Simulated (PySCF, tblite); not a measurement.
# 2-bromo-1,1-difluoroethene (C₂HBrF₂): isotopologues and vibrational averages

How do isotopes change the rotational constants and shieldings of 2-bromo-1,1-difluoroethene (C₂HBrF₂) (`FC(F)=CBr`)?

Computed with tblite 0.8.0 (tight binding) and PySCF 2.14.0 (DFT, with response routines of our own); each step states its level. Atoms count from 0 throughout.

### Step 1. The molecule as given

6 atoms, charge 0, multiplicity 1; geometry from: force field or distance geometry start.

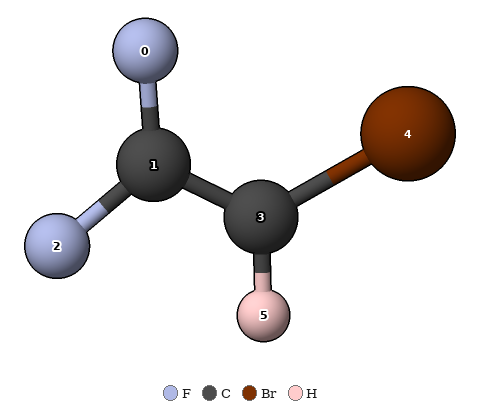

The starting geometry (fluorine light blue, carbon dark grey, bromine brown, hydrogen pink), atoms numbered.

### Step 2. GFN2-xTB relaxation, lowest of a short conformer search

Job settings and geometry (Å):

```
{"job": {"xc": "GFN2-xTB", "basis": "xTB", "kind": "relax"}, "charge": 0, "multiplicity": 1}
F     -1.433300     0.743000    -0.689900
C     -0.703600    -0.172100    -0.128600
F     -1.162900    -1.417900     0.323300
C      0.610900     0.022800     0.110000
Br     1.512300     1.616700    -0.312600
H      1.189100    -0.784500     0.611500
```

On the command line:

```console
OMP_NUM_THREADS=1 python ens_run.py task.json out
```

This one command runs the whole study; its stages follow in the order run.

What it wrote:

```text
step      E/eV     max force
  0    -497.56564    3.266
  1    -497.72995    1.651
  2    -497.82660    1.294
  3    -497.89363    0.747
  4    -497.92158    0.405
  5    -497.92982    0.289
  6    -497.93669    0.175
  7    -497.93773    0.155
  8    -497.93921    0.136
  9    -497.94021    0.122
 10    -497.94081    0.062
 11    -497.94095    0.035
 12    -497.94101    0.033
 13    -497.94110    0.044
 14    -497.94127    0.063
 15    -497.94144    0.056
 16    -497.94153    0.025
 17    -497.94155    0.005
 18    -497.94155    0.002
```

Gain 0.376 eV; displacement 0.10 Å root mean square.

### Step 3. Tight optimisation and Hessian

Job settings and geometry (Å):

```
{"job": {"xc": "B3LYP", "basis": "pcSseg-1", "grid": 2, "temperatures": [200, 400], "kind": "geom"}, "charge": 0, "multiplicity": 1}
F     -1.479860     0.652829    -0.656657
C     -0.642227    -0.193316    -0.090810
F     -1.267493    -1.316492     0.231775
C      0.643265     0.007883     0.141421
Br     1.508752     1.602687    -0.324489
H      1.250054    -0.745631     0.612461
```

What it wrote:

```text
step   0  E = -77562.0464077 eV  max force = 0.20657
step   1  E = -77562.0490914 eV  max force = 0.05031
step   2  E = -77562.0492172 eV  max force = 0.00483
step   3  E = -77562.0492182 eV  max force = 0.00110
step   4  E = -77562.0492182 eV  max force = 0.00110
step   5  E = -77562.0492183 eV  max force = 0.00060
harmonic wavenumbers (cm-1): 169.0 213.5 369.5 565.5 603.8 768.4 768.7 966.7 1183.1 1335.7 1769.5 3243.9
```

It took 3.5 min on 1 thread of Intel Xeon Platinum 8488C, shared host; peak memory 0.7 GiB.

### Step 4. Displacements along the modes, parent

Job settings and geometry (Å):

```
{"job": {"xc": "B3LYP", "basis": "pcSseg-1", "grid": 2, "temperatures": [200, 400], "kind": "vib", "mass_numbers": [19, 12, 19, 12, 79, 1]}, "charge": 0, "multiplicity": 1}
F     -1.477073     0.653120    -0.656784
C     -0.644268    -0.196238    -0.089927
F     -1.266534    -1.320152     0.234349
C      0.641549     0.010808     0.139481
Br     1.514647     1.612634    -0.326614
H      1.244169    -0.752210     0.613197
```

What it wrote:

```text
mode    cm-1    km/mol   phi_rrr   E(+)/cm-1  E(-)/cm-1
  1    169.01     1.44     -18.3      29.81      31.21
  2    213.55     0.09       0.9      38.42      38.73
  3    369.53     1.09      28.4      67.55      65.51
  4    565.52     3.32      55.0     103.85      99.89
  5    603.85     1.67      -0.5     108.53     108.95
  6    768.43    10.96     -90.4     135.17     141.62
  7    768.70    55.86      -3.9     145.01     144.20
  8    966.67   114.64     134.7     179.01     169.24
  9   1183.10   134.77      90.3     217.26     210.94
 10   1335.66   120.03      35.2     241.94     239.50
 11   1769.54   236.55     387.0     333.01     305.20
 12   3243.87    18.68    1967.7     659.97     518.80
```

Run time: 3.2 min. Hardware: 1 thread of Intel Xeon Platinum 8488C, shared host; peak memory 0.7 GiB.

### Step 5. Displacements along the modes, 81Br at atom 4

Job settings and geometry (Å):

```
{"job": {"xc": "B3LYP", "basis": "pcSseg-1", "grid": 2, "temperatures": [200, 400], "kind": "vib", "mass_numbers": [19, 12, 19, 12, 81, 1]}, "charge": 0, "multiplicity": 1}
F     -1.477073     0.653120    -0.656784
C     -0.644268    -0.196238    -0.089927
F     -1.266534    -1.320152     0.234349
C      0.641549     0.010808     0.139481
Br     1.514647     1.612634    -0.326614
H      1.244169    -0.752210     0.613197
```

What it wrote:

```text
mode    cm-1    km/mol   phi_rrr   E(+)/cm-1  E(-)/cm-1
  1    168.52     1.43     -18.2      29.73      31.12
  2    213.41     0.09       0.9      38.40      38.71
  3    368.42     1.09      28.3      67.35      65.32
  4    565.44     3.33     -55.1      99.88     103.84
  5    603.84     1.67      -0.5     108.53     108.95
  6    767.96    10.91      90.1     141.51     135.11
  7    768.69    55.93      -0.8     145.14     144.10
  8    966.60   114.57     134.8     179.01     169.22
  9   1183.09   134.77      90.3     217.26     210.94
 10   1335.66   120.02      35.1     241.94     239.50
 11   1769.54   236.57     387.0     333.01     305.20
 12   3243.87    18.68    1967.7     659.97     518.80
```

Wall time 3.2 min (1 thread of Intel Xeon Platinum 8488C, shared host); peak memory 0.7 GiB.

### Step 6. Displacements along the modes, 2H at atom 5

Job settings and geometry (Å):

```
{"job": {"xc": "B3LYP", "basis": "pcSseg-1", "grid": 2, "temperatures": [200, 400], "kind": "vib", "mass_numbers": [19, 12, 19, 12, 79, 2]}, "charge": 0, "multiplicity": 1}
F     -1.477073     0.653120    -0.656784
C     -0.644268    -0.196238    -0.089927
F     -1.266534    -1.320152     0.234349
C      0.641549     0.010808     0.139481
Br     1.514647     1.612634    -0.326614
H      1.244169    -0.752210     0.613197
```

What it wrote:

```text
mode    cm-1    km/mol   phi_rrr   E(+)/cm-1  E(-)/cm-1
  1    168.08     1.44     -18.2      29.65      31.04
  2    207.30     0.12       0.6      37.30      37.57
  3    368.82     1.14      28.1      67.42      65.39
  4    546.26     6.19      -0.8      99.46     100.23
  5    562.83     3.62     -52.9      99.49     103.28
  6    643.82    30.12      -0.2     116.10     116.50
  7    708.78     8.22     -86.7     124.71     130.80
  8    852.38    20.06      68.0     156.14     151.16
  9   1037.27   161.48      77.2     189.64     184.13
 10   1308.05   185.40      -1.6     235.77     235.87
 11   1754.82   227.19    -358.0     303.53     329.26
 12   2400.38    25.69   -1195.7     391.96     477.82
```

It took 3.2 min on 1 thread of Intel Xeon Platinum 8488C, shared host; peak memory 0.7 GiB.

### Step 7. Displacements along the modes, 81Br at atom 4, 2H at atom 5

Job settings and geometry (Å):

```
{"job": {"xc": "B3LYP", "basis": "pcSseg-1", "grid": 2, "temperatures": [200, 400], "kind": "vib", "mass_numbers": [19, 12, 19, 12, 81, 2]}, "charge": 0, "multiplicity": 1}
F     -1.477073     0.653120    -0.656784
C     -0.644268    -0.196238    -0.089927
F     -1.266534    -1.320152     0.234349
C      0.641549     0.010808     0.139481
Br     1.514647     1.612634    -0.326614
H      1.244169    -0.752210     0.613197
```

What it wrote:

```text
mode    cm-1    km/mol   phi_rrr   E(+)/cm-1  E(-)/cm-1
  1    167.59     1.43     -18.1      29.56      30.95
  2    207.16     0.12       0.6      37.28      37.55
  3    367.72     1.13      28.1      67.22      65.20
  4    546.26     6.19      -0.8      99.46     100.23
  5    562.74     3.64     -53.0      99.47     103.27
  6    643.81    30.12      -0.2     116.10     116.50
  7    708.25     8.23      86.2     130.69     124.63
  8    852.38    20.06      68.0     156.14     151.16
  9   1037.21   161.43      77.4     189.63     184.11
 10   1308.05   185.40      -1.6     235.77     235.87
 11   1754.82   227.21    -358.0     303.53     329.26
 12   2400.38    25.69    1195.7     477.82     391.96
```

It took 3.2 min on 1 thread of Intel Xeon Platinum 8488C, shared host; peak memory 0.7 GiB.

### Step 8. Displacements along the modes, 13C at atom 3

Job settings and geometry (Å):

```
{"job": {"xc": "B3LYP", "basis": "pcSseg-1", "grid": 2, "temperatures": [200, 400], "kind": "vib", "mass_numbers": [19, 12, 19, 13, 79, 1]}, "charge": 0, "multiplicity": 1}
F     -1.477073     0.653120    -0.656784
C     -0.644268    -0.196238    -0.089927
F     -1.266534    -1.320152     0.234349
C      0.641549     0.010808     0.139481
Br     1.514647     1.612634    -0.326614
H      1.244169    -0.752210     0.613197
```

What it wrote:

```text
mode    cm-1    km/mol   phi_rrr   E(+)/cm-1  E(-)/cm-1
  1    168.23     1.43     -18.3      29.67      31.07
  2    209.20     0.07       0.8      37.65      37.93
  3    369.05     1.08      28.8      67.48      65.41
  4    562.60     3.45      53.5     103.26      99.42
  5    602.44     1.96      -0.5     108.28     108.68
  6    747.68    10.88     -86.7     131.59     137.73
  7    763.23    54.99       1.0     144.34     143.16
  8    954.81   109.75     135.5     176.90     167.07
  9   1178.96   123.88      79.1     216.18     210.68
 10   1333.67   123.40      26.7     241.28     239.44
 11   1746.35   247.82    -365.3     301.77     328.03
 12   3233.27    17.72   -1959.8     517.14     657.75
```

It took 3.3 min on 1 thread of Intel Xeon Platinum 8488C, shared host; peak memory 0.7 GiB.

### Step 9. Displacements along the modes, 13C at atom 1

Job settings and geometry (Å):

```
{"job": {"xc": "B3LYP", "basis": "pcSseg-1", "grid": 2, "temperatures": [200, 400], "kind": "vib", "mass_numbers": [19, 13, 19, 12, 79, 1]}, "charge": 0, "multiplicity": 1}
F     -1.477073     0.653120    -0.656784
C     -0.644268    -0.196238    -0.089927
F     -1.266534    -1.320152     0.234349
C      0.641549     0.010808     0.139481
Br     1.514647     1.612634    -0.326614
H      1.244169    -0.752210     0.613197
```

What it wrote:

```text
mode    cm-1    km/mol   phi_rrr   E(+)/cm-1  E(-)/cm-1
  1    168.59     1.44     -18.2      29.74      31.14
  2    213.08     0.09       0.9      38.34      38.65
  3    367.77     1.11      28.4      67.24      65.20
  4    562.93     3.60     -54.7      99.44     103.37
  5    585.89     1.87      -0.5     105.30     105.70
  6    767.92    54.76      13.4     145.50     143.44
  7    768.00    11.31      90.3     141.46     135.18
  8    964.38   116.78    -137.1     168.74     178.69
  9   1172.74   149.18    -118.6     207.86     216.23
 10   1305.48    94.70     -41.6     233.87     236.76
 11   1727.54   212.26     380.9     325.21     297.84
 12   3243.81    18.38   -1967.9     518.78     659.97
```

Wall time 3.2 min (1 thread of Intel Xeon Platinum 8488C, shared host); peak memory 0.7 GiB.

### Step 10. Vibrational averages by isotopologue

Job settings and geometry (Å):

```
{"job": {"xc": "B3LYP", "basis": "pcSseg-1", "grid": 2, "temperatures": [200, 400], "kind": "iso"}, "charge": 0, "multiplicity": 1}
F     -1.477073     0.653120    -0.656784
C     -0.644268    -0.196238    -0.089927
F     -1.266534    -1.320152     0.234349
C      0.641549     0.010808     0.139481
Br     1.514647     1.612634    -0.326614
H      1.244169    -0.752210     0.613197
```

What it wrote:

```text
parent
  Be/MHz 10632.748 1426.289 1257.594
  B0/MHz 10573.575 1422.016 1252.803
  ZPE/cm-1 5978.7
  <sigma>(0 K)/ppm 240.250 4.946 238.297 92.062 2171.609 26.067
81Br at atom 4
  Be/MHz 10632.747 1412.504 1246.865
  B0/MHz 10573.56 1408.279 1242.128
  ZPE/cm-1 5977.5
  <sigma>(0 K)/ppm 240.251 4.946 238.298 92.065 2171.674 26.067
2H at atom 5
  Be/MHz 9909.625 1425.546 1246.265
  B0/MHz 9854.257 1420.798 1241.147
  ZPE/cm-1 5279.4
  <sigma>(0 K)/ppm 240.583 4.963 238.523 92.406 2175.505 26.176
81Br at atom 4, 2H at atom 5
  Be/MHz 9909.581 1411.711 1235.677
  B0/MHz 9854.202 1407.016 1230.616
  ZPE/cm-1 5278.2
  <sigma>(0 K)/ppm 240.584 4.963 238.523 92.408 2175.556 26.176
13C at atom 3
  Be/MHz 10497.942 1425.687 1255.221
  B0/MHz 10438.867 1421.502 1250.493
  ZPE/cm-1 5934.7
  <sigma>(0 K)/ppm 240.308 4.971 238.346 92.101 2172.236 26.070
13C at atom 1
  Be/MHz 10631.672 1417.313 1250.596
  B0/MHz 10573.622 1413.146 1245.914
  ZPE/cm-1 5924.1
  <sigma>(0 K)/ppm 240.376 4.983 238.429 92.107 2171.892 26.069
```

1 thread of Intel Xeon Platinum 8488C, shared host; peak memory 0.7 GiB.

Rotational constants (MHz) at equilibrium and in the ground state:

```tsv
isotopologue	Be	B0	zero-point change (cm⁻¹)
parent	10632.7, 1426.3, 1257.6	10573.6, 1422.0, 1252.8	0.0
81Br at atom 4	10632.7, 1412.5, 1246.9	10573.6, 1408.3, 1242.1	-1.2
2H at atom 5	9909.6, 1425.5, 1246.3	9854.3, 1420.8, 1241.1	-699.3
81Br at atom 4, 2H at atom 5	9909.6, 1411.7, 1235.7	9854.2, 1407.0, 1230.6	-700.5
13C at atom 3	10497.9, 1425.7, 1255.2	10438.9, 1421.5, 1250.5	-44.0
13C at atom 1	10631.7, 1417.3, 1250.6	10573.6, 1413.1, 1245.9	-54.6
```

Shieldings of the first species (ppm): at equilibrium, the vibrational parts at 0 K, and the averages:

```tsv
atom	equilibrium	anharmonic	harmonic	0 K	200 K	400 K
F0	248.68	-2.04	-6.40	240.25	239.88	238.58
C1	7.40	-1.10	-1.36	4.95	4.84	4.48
F2	246.63	-1.97	-6.36	238.30	237.77	236.27
C3	95.80	-1.46	-2.28	92.06	91.95	91.45
Br4	2215.68	-13.50	-30.57	2171.61	2166.92	2154.54
H5	26.58	-0.10	-0.41	26.07	26.06	26.04
```

Isotope effects on the shieldings at 0 K (ppb; positive means more shielded):

```tsv
atom	81Br at atom 4	2H at atom 5	81Br at atom 4, 2H at atom 5	13C at atom 3	13C at atom 1
F0	1	333	335	59	126
C1	0	17	17	25	37
F2	1	226	226	49	132
C3	2	344	346	38	44
Br4	65	3897	3947	627	283
H5	0	109	109	3	2
```

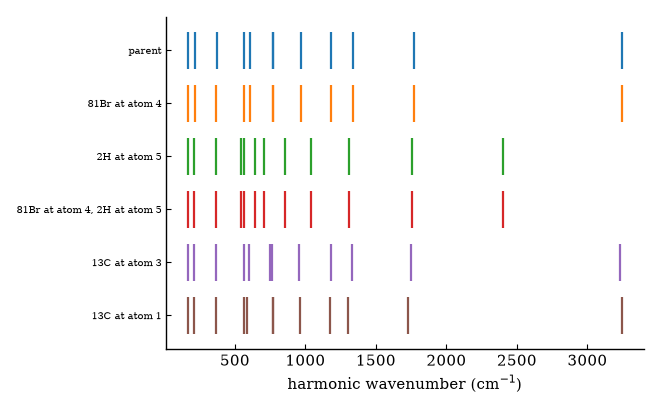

Harmonic wavenumbers of each isotopologue.

### Step 11. What came out

| quantity | value |
| --- | --- |
| point group | Cs |
| B0 of the first species | 10573.6, 1422.0, 1252.8 MHz |
| zero-point energy | 5979 cm⁻¹ |
| zero-point change of σ(Br4) | -44.07 ppm |

Zero-point motion changes the shielding of Br4 most, by -44.07 ppm. The largest secondary isotope effect is 3897 ppb on Br4, 2 bonds from the change (2H at atom 5). The job flags a low mode; perturbation theory is less sure for low modes. Spin-orbit coupling is left out, which matters at and beside the heavy atoms.
